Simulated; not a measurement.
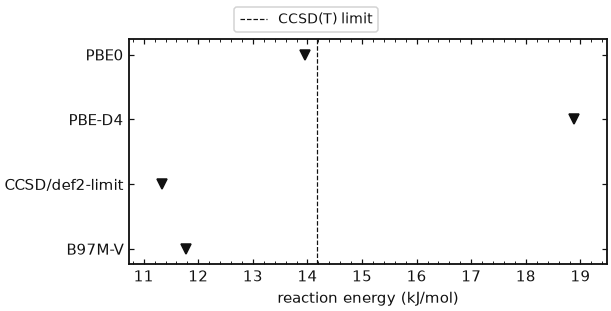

Electronic reaction energy of CH₅BOS (BSCO) + CH₅BO (CBO) → C₂H₇BO₂ (CBOCO) + BH₃S (BS) (SMILES in brackets) at several levels (functionals in def2-TZVPP unless a basis is named), isolated molecules at PBE0-D4 triple-zeta geometries, minima by their frequencies, no zero-point or thermal terms. The line is frozen-core CCSD(T) at the basis limit (MP2 extrapolated from triple and quadruple zeta, plus CCSD(T) less MP2 in a smaller set). No dispersion term is added to PBE0. The limit lies 5.5 kJ/mol from CCSD(T)/def2-TZVPP, so the line itself is uncertain by a part of that.

Which level comes closest to the line (CCSD(T) limit), and which misses most?

Closest PBE0 (14.0 kJ/mol), against 14.2 kJ/mol; farthest PBE-D4 (18.9 kJ/mol).

What do zero-point energy and temperature add?

Zero-point change −4.3 kJ/mol; at 298.15 K and 1 bar the CCSD(T) limit plus thermal terms gives an enthalpy of reaction of 10.2 and a free energy of 11.3 kJ/mol (harmonic PBE0-D4 modes, ideal gas).

Known limits of this run: one conformer of each flexible molecule.
